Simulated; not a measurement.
# A vacancy of N at several sites of random wurtzite alloy of AlN and GaN (72 atoms), part 2 of 3

At which site of random wurtzite alloy of AlN and GaN (72 atoms) does a vacancy of N cost least, and what about the site decides it?

Kohn-Sham DFT, PBE, PAW (set soft_2), plane waves.

The cell: 18 Ga, 36 N and 18 Al. The Brillouin zone is sampled at Γ only, in a cell whose shortest periodic width is 8 Å.

So far. Step 2 (Single point at the start): The r.m.s. force at the start is 0.59 eV/Å. Step 3 (Relaxation): The relaxation converged after 4 steps, 1.64 eV below its start, with a largest force component of 0.044 eV/Å.

### Step 4. Single point at the relaxed geometry

One more single point at the end of the walk gives the fuller output and checks the residual forces.

Contents of input.yaml:

```yaml
crystal:
  lattice:
    - [9.4515, 0.0, 0.0]
    - [-4.72575, 8.18524, 0.0]
    - [0.0, 0.0, 10.167]
  atoms:
    - { symbol: Ga, position: [0.00258, 0.00256, 0.00022] }
    - { symbol: "N", position: [0.11478, 0.22908, 0.06098] }
    - { symbol: Al, position: [0.11357, 0.22455, 0.2479] }
    - { symbol: "N", position: [0.00668, 0.00457, 0.30505] }
    - { symbol: Ga, position: [0.00108, 0.00206, 0.49798] }
    - { symbol: "N", position: [0.11191, 0.22351, 0.56697] }
    [... 60 atom lines left out ...]
    - { symbol: Ga, position: [0.77751, 0.88701, 0.25027] }
    - { symbol: "N", position: [0.6634, 0.66054, 0.31334] }
    - { symbol: Al, position: [0.66512, 0.66521, 0.50069] }
    - { symbol: "N", position: [0.77567, 0.88409, 0.55565] }
    - { symbol: Ga, position: [0.77809, 0.88817, 0.74784] }
    - { symbol: "N", position: [0.66322, 0.66123, 0.80643] }
kpoints:
  mp_grid: { grid: [1, 1, 1] }
hamiltonian:
  xc: pbe
scf:
  occupations: { method: fermi_dirac, width: 0.025 }
output:
  forces: true
  stress: true
  populations: true
  dos:
    method: { smearing: { sigma: 0.1 } }
    de: 0.1
    projected: { site_lists: { Al: [Al], Ga: [Ga], "N": ["N"] } }
  eigenvalues: true
  write_density: true
  write_potential: true
  volumetric_format: npy
  elf: true
```

Launch:

```
$ dft run input.yaml --threads 4 --pin off --max-ram 8192MiB --backend cpu --events-out ev --progress --plain --runs-dir out
```

Numbers of over 12 decimals in the logs are rounded to 6 here.

Output:

```text
[...]
Crystal: 72 atoms, lattice volume = 786.548 Å³
Basis set: ecut = 420 eV, 15357 PW (Γ), exchange–correlation on 128×128×144 points (8 copies of the dense FFT grid, shifted against one another)
Bands: 306, of which v1, the nominal top of the filled ones, is band 234 counted from 1 (233 counted from 0)
Symmetry: 1 space group operations
[...]
k-points: 1
[...]
SCF iter   1: F=—  HF=-91654.096639 eV  |F-HF|=—  |Δ(HF+E_count)|=         —  Δρ=4.82e-3  dr2=1.80e-1  ethr=1.77e-3  ⟨swp⟩=6.0  Hψ=1206  notcnv=0  defer=10
[...]
SCF iter   8: F=-91654.057986 eV  HF=-91654.057986 eV  |F-HF|=1.46e-8  |Δ(HF+E_count)|=   2.65e-7  Δρ=2.73e-6  dr2=6.14e-8  ethr=2.14e-11  ⟨swp⟩=17.0  Hψ=2675  notcnv=0
SCF 1 converged in 8 iterations: F = -91654.057986 eV  dr2 = 6.14e-8
[...]
SCF converged after 8 iterations
Free energy (F): -91654.057986 eV
[...]
Internal energy: -91654.057986 eV  (E = F + TS)
E sigma→0 (E₀):  -91654.057986 eV
Fermi energy:    10.012339 eV
[...]
--- Forces (eV/Å), atoms counted from 1 ---
  atom   1  Ga     0.01808995     0.02313512     0.01282764
  atom   2  N     -0.01783787    -0.02565804    -0.00893265
  atom   3  Al     0.01294579     0.01569750    -0.00505934
  atom   4  N     -0.00185020    -0.00668165     0.00523583
  atom   5  Ga    -0.00727092     0.03091784     0.00155417
  atom   6  N     -0.00752800    -0.02386219     0.00342540
  atom   7  Al     0.01435662     0.01942318     0.02236980
  atom   8  N     -0.01544867    -0.02027819    -0.00631395
  atom   9  Al     0.00876750    -0.00231294     0.00328660
  atom  10  N     -0.02500899     0.01276505    -0.02202655
  atom  11  Al     0.00564346     0.00773974    -0.00081297
  atom  12  N      0.00199580    -0.01473923     0.02874862
  atom  13  Ga     0.01300007    -0.01524272    -0.00817919
  atom  14  N     -0.02076421     0.01330319    -0.00260050
[...]
atom  71  Ga    -0.00013579    -0.01087205    -0.00022133
  atom  72  N      0.00586341     0.02537802     0.02014007
  max |Σ_I F_I| component: 8.23e-5 eV/Å
--- Stress (GPa, compression-positive) ---
        5.315478       0.008078       0.003584
        0.008078       5.281995      -0.003925
        0.003584      -0.003948       4.039716
  P = ⅓ Tr σ = 4.8791 GPa (48.791 kbar)
--- Band table (eV) ---
[...]
--- Löwdin populations: 72 sites ---
  site symbol       q [e]
     0     Ga     12.2260
     1      N      5.9752
     2     Al      1.8721
[...]
71      N      5.9015
  spilling = 0.003915 (of n_electrons = 468.000000)
```

The job ended after 11 s (4 threads of Arm Neoverse V1, shared host; peak memory 1.1 GiB; 43 s of CPU time).

The run gave:

| Quantity | Value |
| --- | --- |
| free energy | -91654.0580 eV |
| free energy per atom | -1272.9730 eV/atom |
| SCF cycles | 8 |
| pressure | 4.879 GPa |
| r.m.s. force component | 0.01501 eV/Å |
| longest force | 0.04579 eV/Å |
| Fermi energy | 10.01 eV |
| gap (highest filled to lowest empty level) | 2.927 eV |
| spilling of the projection | 0.003915 |

Löwdin charges by element (they lack the spilled electrons, 0.025 e an atom on average):

```
element  coordination  atoms  mean charge (e)  spread  least    most
     Al           all     18             1.13  0.0044   1.12    1.13
     Ga           all     18            0.774  0.0064  0.762   0.786
      N           all     36             -0.9  0.0766  -1.04  -0.753
```

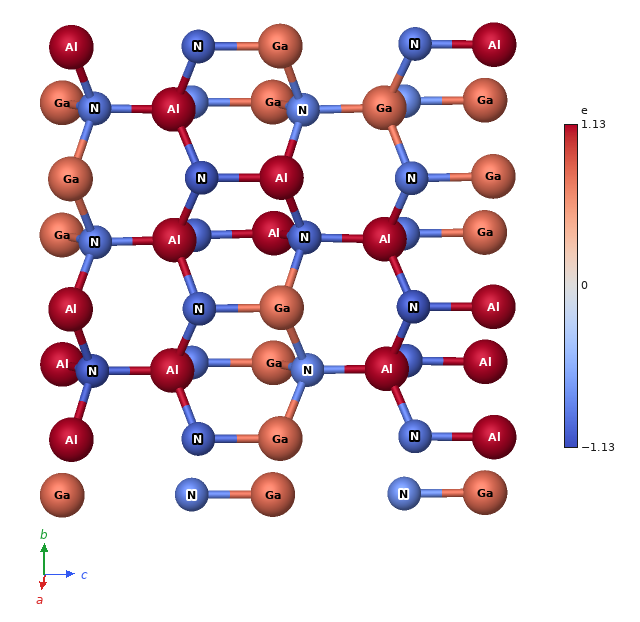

Atoms coloured by Löwdin charge. Drawn is a slice 4 Å thick, seen along the normal of the bc plane. Bonds to atoms that aren't drawn are left out.

Charge against the make-up of the first shell:

```
Ga neighbours of N  atoms  mean charge (e)
                 0      3            -1.04
                 1      8           -0.971
                 2     15           -0.901
                 3      6            -0.83
                 4      4           -0.755
```

States in the cell by windows of 1 eV, zero at the Fermi level; the larger projections on atomic orbitals stand beside the total:

| from (eV) | to (eV) | total | N p | Ga p | Al p | Ga s | N s |
| --- | --- | --- | --- | --- | --- | --- | --- |
| -10 | -9 | 0.0 | 0.0 | 0.0 | 0.0 | 0.0 | 0.0 |
| -9 | -8 | 1.4 | 0.8 | 0.2 | 0.2 | 0.3 | 0.0 |
| -8 | -7 | 9.8 | 5.5 | 0.4 | 0.3 | 3.0 | 0.3 |
| -7 | -6 | 50.5 | 30.0 | 4.4 | 4.0 | 5.3 | 2.6 |
| -6 | -5 | 24.1 | 15.5 | 2.3 | 2.1 | 1.1 | 1.2 |
| -5 | -4 | 17.8 | 12.8 | 1.4 | 1.2 | 0.4 | 0.8 |
| -4 | -3 | 41.9 | 33.5 | 3.4 | 3.3 | 0.3 | 0.4 |
| -3 | -2 | 56.8 | 48.7 | 4.0 | 2.7 | 0.1 | 0.0 |
| -2 | -1 | 13.7 | 12.5 | 0.5 | 0.1 | 0.0 | 0.0 |
| -1 | 1 | 0.0 | 0.0 | 0.0 | 0.0 | 0.0 | 0.0 |
| 1 | 2 | 2.0 | 0.1 | 0.0 | 0.0 | 0.6 | 0.9 |
| 2 | 3 | 0.0 | 0.0 | 0.0 | 0.0 | 0.0 | 0.0 |
| 3 | 4 | 28.0 | 3.1 | 6.0 | 6.2 | 3.7 | 5.6 |
| 4 | 5 | 27.9 | 2.8 | 6.5 | 6.1 | 2.9 | 5.4 |

Between -18 and -10 eV lie 252 more states.

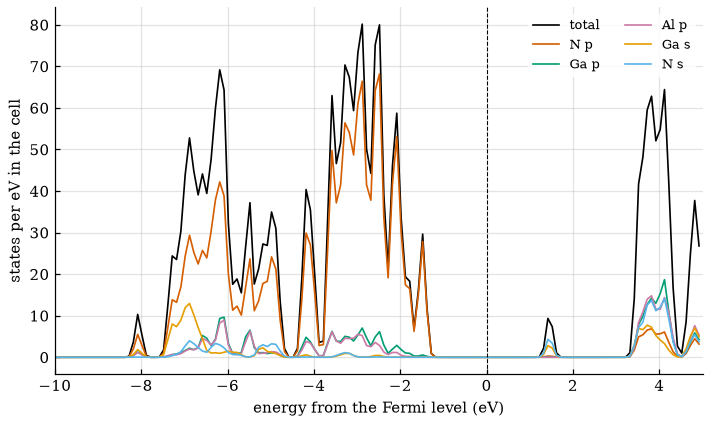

Total and projected density of states, with the broadening of the input.

The levels nearest the highest filled one (over half full), pooled over k-points and spins:

| level less the highest filled one (eV) | occupation |
| --- | --- |
| -0.535 | 2 |
| -0.369 | 2 |
| -0.317 | 2 |
| -0.0524 | 2 |
| -0.0046 | 2 |
| 0 | 2 |
| 2.93 | 0 |
| 4.97 | 0 |
| 5.01 | 0 |
| 5.01 | 0 |
| 5.04 | 0 |
| 5.13 | 0 |

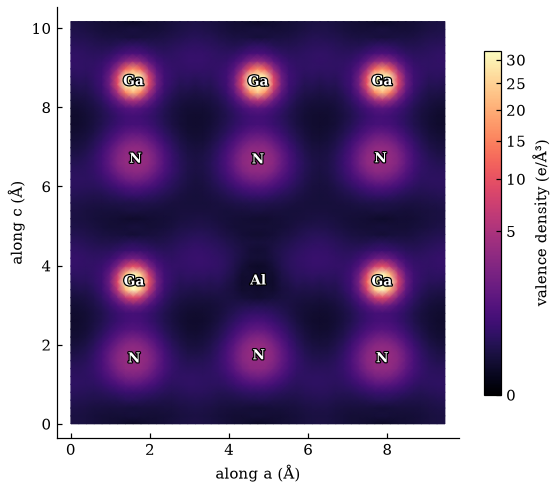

Valence density in the ac plane at fractional y = 0.000, with atoms of Ga and N and Al within 0.2 Å of it. It is the smooth field of the valence electrons, not physical close to the nuclei. The map starts off the cell's origin, so that atoms lie inside it. The colour scale is stretched toward low values.

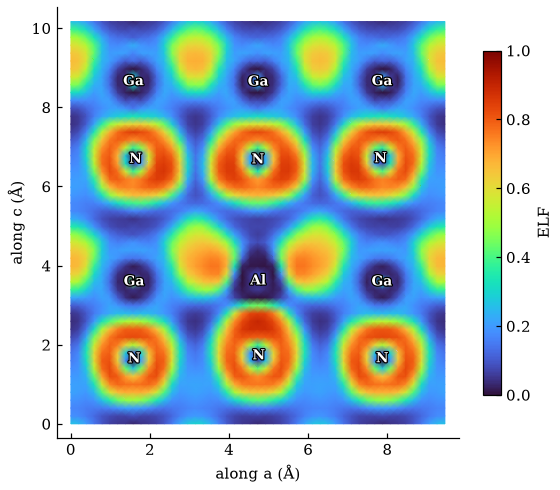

ELF in the ac plane at fractional y = 0.000, with atoms of Ga and N and Al within 0.2 Å of it. It is the smooth field of the valence electrons, not physical close to the nuclei. The map starts off the cell's origin, so that atoms lie inside it.

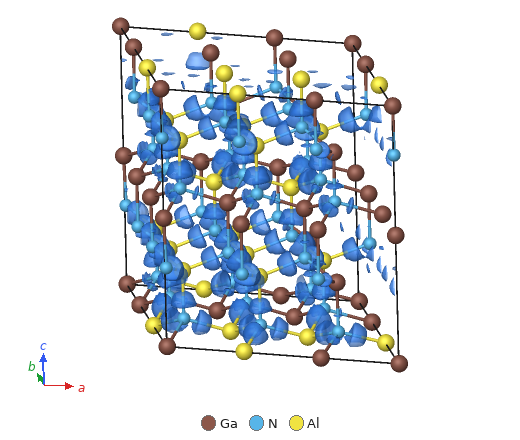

Surface of ELF = 0.83. Bonds to atoms that aren't drawn are left out.

The highest filled and lowest empty levels differ by 2.93 eV at Γ alone; the mesh holds the band edges only if they fold onto it, so the gap at this level can be narrower or closed, while semilocal functionals tend to narrow gaps against experiment. Mean Löwdin charges: Al +1.13, Ga +0.77, N -0.90 e (they miss 0.39 % of the electrons, so they add up to more than the cell's charge). The charge on N changes by +0.071 e for each Ga neighbour that takes the place of another kind, on average. The largest share in the top eV of filled states is N p (92 % of the projected weight), and in the lowest eV of empty states N s (47 % of the projected weight).

### Step 5. Vacancy of N, site N28

The site has 4 bonded neighbours (Al3Ga) at 1.92 Å on average, by cutoffs that count no bonds between two metal atoms or like ions. The change is made in the relaxed cell and the atoms are relaxed again, with spin allowed.

Contents of input.yaml:

```yaml
crystal:
  lattice:
    - [9.4515, 0.0, 0.0]
    - [-4.72575, 8.18524, 0.0]
    - [0.0, 0.0, 10.167]
  atoms:
    [... atom lines 1 to 24 left out ...]
    - { symbol: Al, position: [0.33416, 0.00182, 0.00299] }
    - { symbol: "N", position: [0.44451, 0.22329, 0.05908] }
    - { symbol: Al, position: [0.44366, 0.22306, 0.24718], spin: 0.6 }
    - { symbol: Ga, position: [0.33438, 0.00162, 0.49689], spin: 0.6 }
    - { symbol: "N", position: [0.44377, 0.22223, 0.56782] }
    - { symbol: Al, position: [0.44418, 0.22415, 0.75493] }
    - { symbol: "N", position: [0.33625, 0.00583, 0.81637] }
    [... atom lines 32 to 71 left out ...]
magnetization:
  spin_polarized: true
kpoints:
  mp_grid: { grid: [1, 1, 1] }
hamiltonian:
  xc: pbe
scf:
  occupations: { method: fermi_dirac, width: 0.025 }
  lower_state_search: "off"
output:
  forces: true
  eigenvalues: true
relax:
  f_tol: 0.05
  max_steps: 90
```

Output:

```text
[...]
Crystal: 71 atoms, lattice volume = 786.548 Å³
Basis set: ecut = 420 eV, 15357 PW (Γ), exchange–correlation on 128×128×144 points (8 copies of the dense FFT grid, shifted against one another)
Bands: 304, of which v1, the nominal top of the filled ones, is band 232 counted from 1 (231 counted from 0)
Symmetry: 1 space group operations
[...]
k-points: 1
[...]
Starting moments: Σ|m| = 2.4 μB on 4 of 71 sites
[...]
SCF iter   1: F=—  HF=-91302.197008 eV  |F-HF|=—  |Δ(HF+E_count)|=         —  Δρ=6.30e-2 (↑6.13e-2 ↓6.30e-2)  dr2=1.27e2  dr2_m=8.14e-1  M=0.429 μB ∫|m|=0.653 μB  β_m=0.30  ethr=3.10e-3  ⟨swp⟩=6.0  Hψ=2377  notcnv=0  defer=1
[...]
spin=Collinear: Kerker preconditioning applied to the charge; magnetization (m = ρ↑ − ρ↓) channel mixes plain (no charge-response kernel on spin).
SCF iter   2: F=—  HF=-91278.508789 eV  |F-HF|=—  |Δ(HF+E_count)|=    2.37e1  Δρ=3.81e-2 (↑3.70e-2 ↓3.81e-2)  dr2=4.69e1  dr2_m=4.12e-1  M=0.705 μB ∫|m|=0.841 μB  β_m=0.30  ethr=3.10e-3  ⟨swp⟩=2.0  Hψ=948  notcnv=0  defer=134
[...]
spin=Collinear: Resta preconditioning applied to the charge; magnetization (m = ρ↑ − ρ↓) channel mixes plain (no charge-response kernel on spin).
SCF iter   3: F=—  HF=-91266.168606 eV  |F-HF|=—  |Δ(HF+E_count)|=    1.23e1  Δρ=1.72e-2 (↑1.68e-2 ↓1.72e-2)  dr2=5.63e0  dr2_m=2.24e-1  M=0.947 μB ∫|m|=1.074 μB  β_m=0.30  ethr=3.10e-3  ⟨swp⟩=5.0  Hψ=960  notcnv=0  defer=134
[...]
SCF iter   7: F=—  HF=-91265.435252 eV  |F-HF|=—  |Δ(HF+E_count)|=   4.12e-2  Δρ=1.62e-3 (↑1.62e-3 ↓1.53e-3)  dr2=6.27e-3  dr2_m=1.64e-2  M=0.884 μB ∫|m|=0.974 μB  β_m=0.30  ethr=1.31e-5  ⟨swp⟩=2.0  Hψ=960  notcnv=0  defer=126
[...]
spin-set hold released at iteration 7 (site moments contracting): the magnetisation degrees of freedom join the quasi-Newton model from the next iteration; the mixer history was flushed
SCF iter   8: F=—  HF=-91265.441260 eV  |F-HF|=—  |Δ(HF+E_count)|=   6.01e-3  Δρ=1.29e-3 (↑1.29e-3 ↓1.12e-3)  dr2=3.60e-3  dr2_m=9.84e-3  M=0.919 μB ∫|m|=1.010 μB  β_m=0.65  ethr=1.35e-6  ⟨swp⟩=2.0  Hψ=765  notcnv=0  defer=126
[...]
SCF iter  12: F=-91265.453710 eV  HF=-91265.453714 eV  |F-HF|=3.65e-6  |Δ(HF+E_count)|=   1.27e-5  Δρ=1.16e-5 (↑1.16e-5 ↓1.02e-5)  dr2=6.09e-6  dr2_m=8.97e-8  M=0.935 μB ∫|m|=1.045 μB  ethr=1.35e-8  ⟨swp⟩=13.0  Hψ=3521  notcnv=0
SCF 1 converged in 12 iterations: F = -91265.453710 eV  dr2 = 6.09e-6
[...]
relax step   1: F+E_penalty+E_count = -91265.45371016 eV  Δ(F+E_penalty+E_count) = +0.000e0 eV  max|allowed force component| = 7.270e-1 eV/Å  Δτ_max = 0.0000 Å  (12 SCF iters, dr2 threshold 6.25e-5 eV, accepted)
[...]
relax step   2: F+E_penalty+E_count = -91265.55323279 eV  Δ(F+E_penalty+E_count) = -9.952e-2 eV  max|allowed force component| = 3.858e-1 eV/Å  Δτ_max = 0.0427 Å  (6 SCF iters, dr2 threshold 3.30e-5 eV, accepted)
[...]
relax step   3: F+E_penalty+E_count = -91265.58320238 eV  Δ(F+E_penalty+E_count) = -2.997e-2 eV  max|allowed force component| = 1.609e-1 eV/Å  Δτ_max = 0.0489 Å  (7 SCF iters, dr2 threshold 9.30e-6 eV, accepted)
[...]
relax step   4: F+E_penalty+E_count = -91265.59081655 eV  Δ(F+E_penalty+E_count) = -7.614e-3 eV  max|allowed force component| = 7.748e-2 eV/Å  Δτ_max = 0.0131 Å  (5 SCF iters, dr2 threshold 4.50e-6 eV, accepted)
[...]
relax step   5: F+E_penalty+E_count = -91265.59357895 eV  Δ(F+E_penalty+E_count) = -2.762e-3 eV  max|allowed force component| = 8.668e-2 eV/Å  Δτ_max = 0.0273 Å  (9 SCF iters, accepted)
[...]
relax step   6: F+E_penalty+E_count = -91265.59770767 eV  Δ(F+E_penalty+E_count) = -4.129e-3 eV  max|allowed force component| = 6.313e-2 eV/Å  Δτ_max = 0.0217 Å  (9 SCF iters, accepted)
[...]
relax step   7: F+E_penalty+E_count = -91265.59994885 eV  Δ(F+E_penalty+E_count) = -2.241e-3 eV  max|allowed force component| = 3.592e-2 eV/Å  Δτ_max = 0.0198 Å  (9 SCF iters, accepted)
SCF converged after 9 iterations
Magnetization: 1.0000 μB (232.0000 up, 231.0000 down)
Absolute magnetization: 1.1046 μB (∫|ρ↑−ρ↓|, with the PAW one-centre terms)
[...]
Per-site moments (μB) at R_I (Å): [(0.00249399, 0.799025), (0.000176584, 0.780138), (0.000223725, 0.780466), (-0.000345506, 0.781366), (4.6120987995958225e-5, 0.794265), [...]
Free energy (F): -91265.599949 eV
[...]
Internal energy: -91265.599925 eV  (E = F + TS)
E sigma→0 (E₀):  -91265.599937 eV
Entropy (-TS):   -0.000024 eV (-0.000 meV/atom)
Fermi energy:    11.338682 eV
[...]
Σ components = -91265.599949   (vs F -91265.599949, Δ=0.00e0)
--- Forces (eV/Å), atoms counted from 1 ---
  atom   1  Ga     0.00516017    -0.01105587     0.02056747
  atom   2  N      0.00021224     0.00450262    -0.00283721
  atom   3  Al    -0.00480403    -0.00790869    -0.00263844
  atom   4  N     -0.01363244     0.01876887     0.00926361
[...]
atom  71  N      0.00161658    -0.00400390    -0.00831866
  max |Σ_I F_I| component: 1.38e-4 eV/Å
--- Band table (eV) ---
[...]
--- Relaxed structure (7 steps of the walk, 7 accepted, 0 SCFs on fresh bases) ---
  F+E_penalty+E_count = -91265.59994885 eV   max|allowed force component| = 3.592e-2 eV/Å
  atoms:
    - { symbol: Ga, position: [0.000916788, 0.0021082, -0.00191286] }
    - { symbol: N, position: [0.113600, 0.227665, 0.061339] }
    - { symbol: Al, position: [0.113189, 0.222893, 0.247827] }
    - { symbol: N, position: [0.010181, 0.00247997, 0.304204] }
[...]
- { symbol: N, position: [0.663509, 0.661817, 0.806295] }
```

Run time: 2 min. Hardware: 4 threads; peak memory 1.6 GiB.

The relaxation converged after 7 steps, 0.146 eV below its start, with a largest force component of 0.036 eV/Å.

The surroundings of the place of the removed atom, after relaxation: 10 atoms, nearest first, with positions taken from that point. Atoms keep their numbers of the cell before the removal, where the removed atom was number 28.

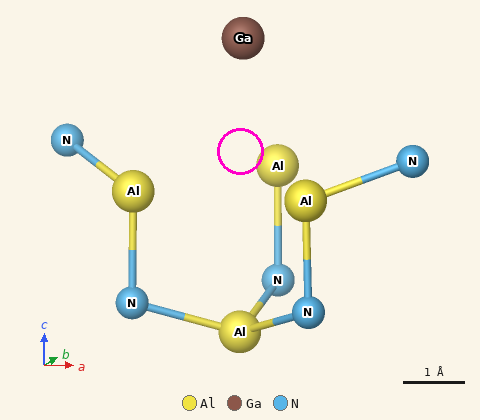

The atoms of the table, within 3.1 Å (arrows a, b, c point along x, y, z); some may hide others. A ring marks the centre wherever it is empty.

```csv
atom,x,y,z,distance (Å),bonds
Al27,-0.01,1.78,-0.51,1.85,3
Ga29,0.01,0.10,1.89,1.89,3
Al43,1.52,-0.97,-0.59,1.90,3
Al19,-1.53,-0.96,-0.61,1.91,3
N26,0.00,1.79,-2.44,3.02,4
Al25,0.00,-0.02,-3.03,3.03,4
N42,1.56,-0.93,-2.47,3.06,4
N4,-3.06,0.01,0.01,3.06,4
N52,3.06,-0.03,0.02,3.07,4
N18,-1.56,-0.93,-2.49,3.08,4
```

The column of bonds counts only the pairs N-Al within 2.33 Å, N-Ga within 2.38 Å; other neighbours, such as metal atoms beside each other in a compound, aren't counted, and periodic images can show an atom twice.

The largest move is 0.13 Å, by Ga29.

### Step 6. Vacancy of N, site N54

The site has 4 bonded neighbours (Ga4) at 1.94 Å on average. 

Input and log are left out; they have the form of those shown for this kind of step.

The job ended after 99 s (4 threads of Arm Neoverse V1, shared host; peak memory 1.6 GiB; 6.5 min of CPU time).

The relaxation converged after 6 steps, 0.259 eV below its start, with a largest force component of 0.043 eV/Å.

### Step 7. Vacancy of N, site N20

The site has 4 bonded neighbours (Al3Ga) at 1.92 Å on average. 

Input and log are left out; they have the form of those shown for this kind of step.

Run time: 90 s. Hardware: 4 threads of Arm Neoverse V1, shared host; peak memory 1.6 GiB.

The relaxation converged after 5 steps, 0.136 eV below its start, with a largest force component of 0.045 eV/Å.

(Continued in part 3 of 3.)

[Logs are printed without paths, hosts, clocks, repeated set-up lines and the standing remarks that a program may print on its own settings, such as how far it seeks lower states.]

[Hosts, paths, dates, database ids (printed as entryN), source tags and the programs' standing remarks are cut or masked in the printed files.]
